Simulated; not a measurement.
# What other settings do to the phonons of (KBr)3(NaI)1 [001] superlattice, started as rocksalt type

Aim: a phonon run on (KBr)3(NaI)1 [001] superlattice, started as rocksalt type at the usual settings, then tests of other inputs against it.

Method: DFT PBEsol, scalar-relativistic, plane waves, PAW.

The structure was built from a prototype and need not be the compound's stable phase.

## 1. The structure

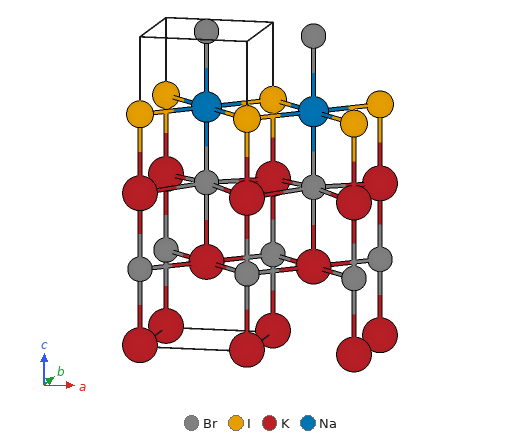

Start, viewed slightly off an axis; bromine grey, iodine orange, potassium red, sodium blue. 2×1×1 cells are drawn. Some periodic images of atoms are drawn too.

## 2. Modes at Γ

The cell comes from relaxations at this level that are not shown. The zone centre is the only wavevector solved here; it holds the modes that light can see, as far as symmetry allows. The response to a homogeneous field gives the Born charges and the dielectric tensor, and its change with displacement the Raman tensors.

input.yaml

```yaml
crystal:
  lattice:
    - [3.2508119064, 3.2508119064, 0.0]
    - [-3.2508119064, 3.2508119064, 0.0]
    - [0.0, 0.0, 13.1492086348]
  atoms:
    - { symbol: Br, position: [0.5, 0.5, -0.0059947648] }
    - { symbol: Br, position: [1.0, 0.0, 0.25] }
    - { symbol: Br, position: [0.5, 0.5, 0.5059947648] }
    - { symbol: I, position: [1.0, 0.0, 0.75] }
    - { symbol: K, position: [0.0, 0.0, 0.0048718354] }
    - { symbol: K, position: [0.5, 0.5, 0.25] }
    - { symbol: K, position: [0.0, 0.0, 0.4951281646] }
    - { symbol: Na, position: [0.5, 0.5, 0.75] }
kpoints:
  mp_grid: { grid: [4, 4, 2] }
hamiltonian:
  xc: pbesol
scf:
  occupations: { method: fixed }
output:
  eigenvalues: true
phonons:
  method: dfpt
  dielectric: true
  rigid_motions: translations
  raman: true
```

Started as:

```sh
$ dft run input.yaml --threads 8 --pin off --max-ram 14336MiB --backend cpu --events-out ev --progress --plain --runs-dir out
```

Numbers of over 12 decimals in the logs are rounded to 6 here.

The program printed:

```text
Engine: dft, aarch64-unknown-linux-gnu
Pseudopotentials: kind: paw
Pseudopotential: Br, paw, valence charge 7, recommended cutoff 420 eV (normal), Br.paw
Pseudopotential: I, paw, valence charge 17, recommended cutoff 420 eV (normal), I.paw
Pseudopotential: K, paw, valence charge 9, recommended cutoff 420 eV (normal), K.paw
Pseudopotential: Na, paw, valence charge 9, recommended cutoff 420 eV (normal), Na.paw
Functional definition: PBEsol
  exchange = pbesol_x
  correlation = pbesol_c
Crystal: 8 atoms, lattice volume = 277.916 Å³
Basis set: ecut = 420 eV, 5451 PW (Γ), exchange–correlation on 64×64×180 points (8 copies of the dense FFT grid, shifted against one another)
Bands: 45, of which v1, the nominal top of the filled ones, is band 37 counted from 1 (36 counted from 0)
Symmetry: 16 space group operations
k-points: 14 of 32 (irreducible under 2 space group operations, time reversal used)
Non-local potential: Br, projectors of the file, l = 0: 2, l = 1: 2, l = 2: 2
Non-local potential: I, projectors of the file, l = 0: 2, l = 1: 2, l = 2: 2, l = 3: 2
Non-local potential: K, projectors of the file, l = 0: 3, l = 1: 2, l = 2: 2
Non-local potential: Na, projectors of the file, l = 0: 3, l = 1: 2, l = 2: 1
PAW form: soft (Blöchl's): semilocal exchange-correlation on the pseudo side does not see the compensation charge
PAW frozen core: Br, regenerated for the run's functional, and the local potential with it (the file was generated under x = pbe(κ = 0.804, μ = 0.219515), c = pbe(β = 0.066725))
PAW frozen core: I, regenerated for the run's functional, and the local potential with it (the file was generated under x = pbe(κ = 0.804, μ = 0.219515), c = pbe(β = 0.066725))
PAW frozen core: K, regenerated for the run's functional, and the local potential with it (the file was generated under x = pbe(κ = 0.804, μ = 0.219515), c = pbe(β = 0.066725))
PAW frozen core: Na, regenerated for the run's functional, and the local potential with it (the file was generated under x = pbe(κ = 0.804, μ = 0.219515), c = pbe(β = 0.066725))
PAW one-centre angular grid: Br, 110 points (default); XC on 64 Gauss nodes
PAW one-centre angular grid: I, 590 points (default); XC on 64 Gauss nodes
PAW one-centre angular grid: K, 110 points (default); XC on 64 Gauss nodes
PAW one-centre angular grid: Na, 110 points (default); XC on 64 Gauss nodes
Initial density: superposition of atomic densities (neutral atoms: chi_scale 0, normalization atom), corrected by the library's trained network
Initial wavefunctions: pseudopotential atomic-orbital guess
Functional: x = pbesol(κ = 0.804, μ = 0.123457), c = pbesol(β = 0.046)
SCF iter   1: F=—  HF=-21678.554023 eV  |F-HF|=—  |Δ(HF+E_count)|=         —  Δρ=2.12e-3  dr2=1.54e-2  ethr=1.77e-3  ⟨swp⟩=5.9  Hψ=2262  notcnv=0  defer=76
preconditioner: auto → Resta (q_TF=auto, 2.188 Å⁻¹)  ε∞=2.5  [insulator: Δε(μ)=3.912 eV  Ē_g=12.967 eV  n_scr=56 (ndim 8)  ℏωp=15.8 eV  f_vac=0.063  ε∞_Penn≈2.5]
SCF iter   2: F=—  HF=-21678.546800 eV  |F-HF|=—  |Δ(HF+E_count)|=   7.22e-3  Δρ=9.95e-4  dr2=3.36e-3  ethr=2.08e-5  ⟨swp⟩=3.1  Hψ=1223  notcnv=0  defer=83
SCF iter   3: F=—  HF=-21678.546270 eV  |F-HF|=—  |Δ(HF+E_count)|=   5.31e-4  Δρ=2.26e-4  dr2=1.63e-4  ethr=4.54e-6  ⟨swp⟩=3.6  Hψ=1127  notcnv=0  defer=82
SCF iter   4: F=—  HF=-21678.546308 eV  |F-HF|=—  |Δ(HF+E_count)|=   3.86e-5  Δρ=6.92e-5  dr2=2.60e-5  ethr=2.20e-7  ⟨swp⟩=2.0  Hψ=1092  notcnv=0  defer=82
SCF iter   5: F=—  HF=-21678.546319 eV  |F-HF|=—  |Δ(HF+E_count)|=   1.06e-5  Δρ=2.11e-5  dr2=1.41e-6  ethr=3.51e-8  ⟨swp⟩=2.0  Hψ=1087  notcnv=0  defer=82
SCF iter   6: F=—  HF=-21678.546432 eV  |F-HF|=—  |Δ(HF+E_count)|=   1.13e-4  Δρ=4.54e-6  dr2=7.60e-8  ethr=1.91e-9  ⟨swp⟩=2.0  Hψ=1119  notcnv=0  defer=81
SCF iter   7: F=—  HF=-21678.546432 eV  |F-HF|=—  |Δ(HF+E_count)|=   5.27e-8  Δρ=1.34e-6  dr2=6.21e-9  ethr=1.03e-10  ⟨swp⟩=2.1  Hψ=973  notcnv=0  defer=81
SCF iter   8: F=—  HF=-21678.546432 eV  |F-HF|=—  |Δ(HF+E_count)|=   6.21e-9  Δρ=3.20e-7  dr2=4.28e-10  ethr=8.40e-12  ⟨swp⟩=2.0  Hψ=1099  notcnv=0  defer=81
SCF iter   9: F=-21678.546432 eV  HF=-21678.546432 eV  |F-HF|=2.18e-11  |Δ(HF+E_count)|=  3.64e-10  Δρ=1.39e-7  dr2=4.54e-11  ethr=1.00e-12  ⟨swp⟩=21.4  Hψ=5345  notcnv=0
SCF 1 converged in 9 iterations: F = -21678.546432 eV  dr2 = 4.54e-11
  greatest PAW one-centre occupation: 0.999 electrons in one spin orbital (limit 2), on the Na atom at site 7 (counted from 0), in its partial waves of l = 0
NSCF: frozen V_eff on 12 k-points
NSCF: frozen V_eff on 12 k-points
DFPT response loops at q = (0, 0, 0) (fractional): preconditioner auto → Resta (q_TF=auto, 2.188 Å⁻¹)  ε∞=4.0 (no band partly filled); β = 1.00, the filter's whole step (`scf.mixing.beta` (0.50) is not read by the response loops at its default; to damp them type it under 1.00, their step now; it binds the ground state too); Anderson in place of MSR1; while a model of the screening serves, it and β = 1 on shorter waves in the place of filter and β
DFPT response loops at Γ: preconditioner auto → Resta (q_TF=auto, 2.188 Å⁻¹)  ε∞=4.0 (no band partly filled); β = 1.00, the filter's whole step (`scf.mixing.beta` (0.50) is not read by the response loops at its default; to damp them type it under 1.00, their step now; it binds the ground state too); Broyden in place of MSR1
── the response to a field inside a basis, on 8×8×4 k-points: an SCF that follows is theirs, and a resumed run solves both again ──
Bands: 38, of which v1, the nominal top of the filled ones, is band 37 counted from 1 (36 counted from 0)
k-points: 20 of 256
Initial density: handed on by an earlier stage of this run
Initial wavefunctions: pseudopotential atomic-orbital guess (no wavefunctions were taken with the density)
Eigensolver: Dense (20 Hₖ)
SCF iter   1: F=—  HF=-21678.356523 eV  |F-HF|=—  |Δ(HF+E_count)|=         —  Δρ=3.15e-4  dr2=9.15e-5  ethr=1.00e-1
preconditioner: auto → Resta (q_TF=auto, 2.188 Å⁻¹)  ε∞=2.8  [insulator: Δε(μ)=4.082 eV  Ē_g=11.860 eV  n_scr=56 (ndim 8)  ℏωp=15.8 eV  f_vac=0.056  ε∞_Penn≈2.8]
SCF iter   2: F=—  HF=-21678.356575 eV  |F-HF|=—  |Δ(HF+E_count)|=   5.18e-5  Δρ=1.63e-4  dr2=2.88e-5  ethr=1.24e-7
SCF iter   3: F=—  HF=-21678.356598 eV  |F-HF|=—  |Δ(HF+E_count)|=   2.37e-5  Δρ=1.36e-5  dr2=5.26e-7  ethr=3.89e-8
SCF iter   4: F=—  HF=-21678.356598 eV  |F-HF|=—  |Δ(HF+E_count)|=   2.48e-7  Δρ=3.60e-6  dr2=4.04e-8  ethr=7.11e-10
SCF iter   5: F=—  HF=-21678.356598 eV  |F-HF|=—  |Δ(HF+E_count)|=   6.20e-8  Δρ=9.39e-7  dr2=2.94e-9  ethr=5.47e-11
SCF iter   6: F=—  HF=-21678.356598 eV  |F-HF|=—  |Δ(HF+E_count)|=   6.07e-9  Δρ=2.11e-7  dr2=1.68e-10  ethr=3.97e-12
[...]
2.812647     0.000000     0.000000
        0.000000     2.812647     0.000000
        0.000000     0.000000     2.784428
  ε⁰ (static dielectric tensor: ions relaxed, cell fixed):
        5.950197    -0.000000     0.000000
       -0.000000     5.950197    -0.000000
        0.000000    -0.000000     9.245554
  ε⁰ − ε∞ (ionic part):
        3.137550    -0.000000     0.000000
       -0.000000     3.137550    -0.000000
        0.000000    -0.000000     6.461126
  softest optical mode at Γ: 26.77 cm⁻¹; the repairs (sum rule, projections) moved no ω² at Γ by more than (2.32 cm⁻¹)²
  Born effective charges Z* (e; rows j = field, columns β = displacement):
    site 0:
        -1.14013   -0.00000   -0.00000
         0.00000   -1.14013   -0.00000
         0.00000    0.00000   -1.20096
    site 1:
        -1.11684   -0.00000    0.00000
        -0.00000   -1.11684   -0.00000
         0.00000    0.00000   -1.16367
    site 2:
        -1.14013    0.00000    0.00000
         0.00000   -1.14013   -0.00000
         0.00000    0.00000   -1.20096
    site 3:
        -1.18010   -0.00000    0.00000
        -0.00000   -1.18010   -0.00000
         0.00000    0.00000   -0.90736
    site 4:
         1.10690    0.00000    0.00000
        -0.00000    1.10690    0.00000
        -0.00000    0.00000    1.11440
    site 5:
         1.12583   -0.00000    0.00000
        -0.00000    1.12583   -0.00000
         0.00000    0.00000    1.19260
    site 6:
         1.10690    0.00000   -0.00000
        -0.00000    1.10690   -0.00000
         0.00000   -0.00000    1.11440
    site 7:
         1.23757   -0.00000    0.00000
        -0.00000    1.23757   -0.00000
         0.00000    0.00000    1.05155
  Z* charge neutrality: 2.532e-2 e pre-enforcement
  solved inside a basis spanned on kpoints, on 8×8×4 k-points: ε∞ is read to err by 1.5e-2, Z* by 2.3e-2 e (field_mesh: kpoints solves on kpoints); Z* is corrected for what the basis lacks
  Raman tensors (in the event stream and the table raman_tensors.tsv): an entry may err by 7.3e-2 Å², one of the second-order susceptibility by 5.0e-19 pm/V (basis, points and sum rule); their sum over the sites missed zero by 5.551e-17 Å² ahead of its enforcement
  optical modes at Γ without the LO–TO term, one row a degenerate level:
      ω (cm⁻¹)  modes    IR ((D/Å)²/amu)  static Raman (Å⁴/amu)  depolarisation
         26.77      2             0.0118                 0.0000               —
         29.27      2             0.0000                 0.0347           0.750
         38.32      2             0.0244                 0.0000               —
         57.54      1             1.6557                 0.0000               —
         64.39      1             0.0000                 0.0541           0.748
         71.16      1             0.7012                 0.0000               —
         79.62      1             0.6953                 0.0000               —
        108.35      2             3.9404                 0.0000               —
        114.25      1             0.1478                 0.0000               —
        117.46      2             5.9108                 0.0000               —
        118.08      2             0.0000                 0.0478           0.750
        121.34      2             0.3023                 0.0000               —
        138.84      1             1.5881                 0.0000               —
        142.90      1             0.0000                 0.6598           0.013
  optical modes at Γ + LO–TO along q̂ = [1.0000, 0.0000, 0.0000]:
      ω (cm⁻¹)  modes    IR ((D/Å)²/amu)  static Raman (Å⁴/amu)  depolarisation
         26.77      1             0.0059                 0.0000               —
         26.91      1             0.0012                 0.0000               —
         29.27      2             0.0000                 0.0347           0.750
         38.32      1             0.0122                 0.0000               —
         38.52      1             0.0025                 0.0000               —
         57.54      1             1.6557                 0.0000               —
         64.39      1             0.0000                 0.0541           0.748
         71.16      1             0.7012                 0.0000               —
         79.62      1             0.6953                 0.0000               —
        108.35      1             1.9702                 0.0000               —
        111.70      1             0.0251                 0.0000               —
        114.25      1             0.1478                 0.0000               —
        117.46      1             2.9554                 0.0000               —
        118.08      2             0.0000                 0.0478           0.750
        121.17      1             0.0015                 0.0000               —
        121.34      1             0.1512                 0.0000               —
        138.84      1             1.5881                 0.0000               —
        142.90      1             0.0000                 0.6598           0.013
        164.26      1             5.0645                 0.0000               —
  optical modes at Γ + LO–TO along q̂ = [0.0000, 1.0000, 0.0000]:
      ω (cm⁻¹)  modes    IR ((D/Å)²/amu)  static Raman (Å⁴/amu)  depolarisation
         26.77      1             0.0059                 0.0000               —
         26.91      1             0.0012                 0.0000               —
         29.27      2             0.0000                 0.0347           0.750
         38.32      1             0.0122                 0.0000               —
         38.52      1             0.0025                 0.0000               —
         57.54      1             1.6557                 0.0000               —
         64.39      1             0.0000                 0.0541           0.748
         71.16      1             0.7012                 0.0000               —
         79.62      1             0.6953                 0.0000               —
        108.35      1             1.9702                 0.0000               —
        111.70      1             0.0251                 0.0000               —
        114.25      1             0.1478                 0.0000               —
        117.46      1             2.9554                 0.0000               —
        118.08      2             0.0000                 0.0478           0.750
        121.17      1             0.0015                 0.0000               —
        121.34      1             0.1512                 0.0000               —
        138.84      1             1.5881                 0.0000               —
        142.90      1             0.0000                 0.6598           0.013
        164.26      1             5.0645                 0.0000               —
  optical modes at Γ + LO–TO along q̂ = [0.0000, 0.0000, 1.0000]:
      ω (cm⁻¹)  modes    IR ((D/Å)²/amu)  static Raman (Å⁴/amu)  depolarisation
         26.77      2             0.0118                 0.0000               —
         29.27      2             0.0000                 0.0347           0.750
         38.32      2             0.0244                 0.0000               —
         64.39      1             0.0000                 0.0541           0.748
         65.40      1             0.0428                 0.0000               —
         75.87      1             0.0347                 0.0000               —
         99.91      1             0.8621                 0.0000               —
        108.35      2             3.9404                 0.0000               —
        116.39      1             0.1900                 0.0000               —
        117.46      2             5.9108                 0.0000               —
        118.08      2             0.0000                 0.0478           0.750
        121.34      2             0.3023                 0.0000               —
        142.90      1             0.0000                 0.6598           0.013
        163.34      1             3.6585                 0.0000               —
[key lines of the parts left out:]
SCF converged after 9 iterations
Free energy (F): -21678.546432 eV
Fermi energy:    1.830720 eV
```

It took 3.7 min on 8 threads of Arm Neoverse V2, shared host; peak memory 3.7 GiB; 26 min of CPU time.

A gap read on the k-mesh alone can miss the band edges.

This step gave:

- gap on the k-mesh: 3.837 eV
- volume per atom: 34.74 Å³
- sum-rule residual before enforcement: 3.04e-4 eV/Å²
- miss of the charge sum rule: 0.02532 e
- estimated error of the dielectric tensor: 0.01462
- estimated error of the Born charges: 0.02298 e
- point group: 4/mmm
- highest optical mode at the zone centre (no LO-TO term): 142.9 cm⁻¹
- lowest optical zone-centre mode: 26.77 cm⁻¹
- mean high-frequency dielectric constant: 2.803
- largest Born charge (third of the trace): 1.176 e
- mean static dielectric constant: 7.049
- top of the zone-centre spectrum with the field: 164.3 cm⁻¹

Without the LO-TO term. Patterns of degenerate modes are one choice out of their space. Modes at Γ, with each element's share of the kinetic energy:

```tsv
mode	frequency (cm⁻¹)	symmetry	Br %	I %	K %	Na %
1	0.0	acoustic	47	25	23	5
2	0.0	acoustic	47	25	23	5
3	0.0	acoustic	47	25	23	5
4	26.8	Eu	29	52	13	6
5	26.8	Eu	29	52	13	6
6	29.3	Eg	66	0	34	0
7	29.3	Eg	66	0	34	0
8	38.3	Eu	60	12	27	1
9	38.3	Eu	60	12	27	1
10	57.5	A2u	49	21	3	26
11	64.4	A1g	93	0	7	0
12	71.2	A2u	35	7	13	45
13	79.6	A2u	37	28	34	1
14	108.3	Eu	0	11	0	89
15	108.3	Eu	0	11	0	89
16	114.2	A2u	20	8	50	22
17	117.5	Eu	34	0	65	0
18	117.5	Eu	34	0	65	0
19	118.1	Eg	34	0	66	0
20	118.1	Eg	34	0	66	0
21	121.3	Eu	29	0	71	0
22	121.3	Eu	29	0	71	0
23	138.8	A2u	11	11	78	0
24	142.9	A1g	7	0	93	0
```

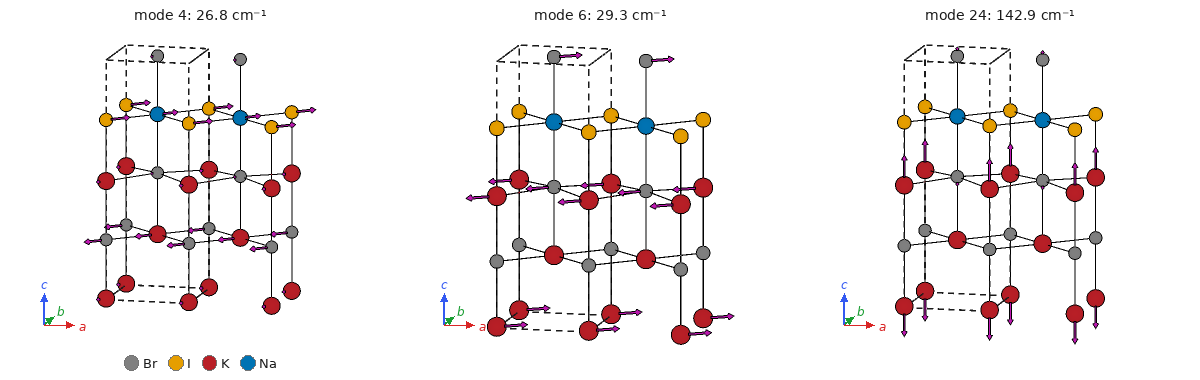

Displacement patterns of modes 4, 6 and 24 at Γ; arrows are exaggerated. 2×1×1 cells are drawn. Some periodic images of atoms are drawn too.

Before it was imposed, the acoustic sum rule was missed by 3.0e-4 eV/Å² and the charge sum rule by 0.025 e. Small misses are needed for a sound result but don't prove that mesh and cutoff are converged. The lowest optical mode is real, 26.8 cm⁻¹.

The log warns of the k mesh: “the force constants stand on the 4×4×2 k-mesh, whose period is 12.12 times the interband length at k = (0.0000, 0.0000, 0.0000), direct gap 3.860 eV, under 14: take them and everything formed from them as unconverged”.

[end of part 1 of 2]

[Logs are printed without paths, hosts, clocks, repeated set-up lines and the standing remarks that a program may print on its own settings, such as how far it seeks lower states.]

[Hosts, paths, dates, database ids (printed as entryN), source tags and the programs' standing remarks are cut or masked in the printed files.]
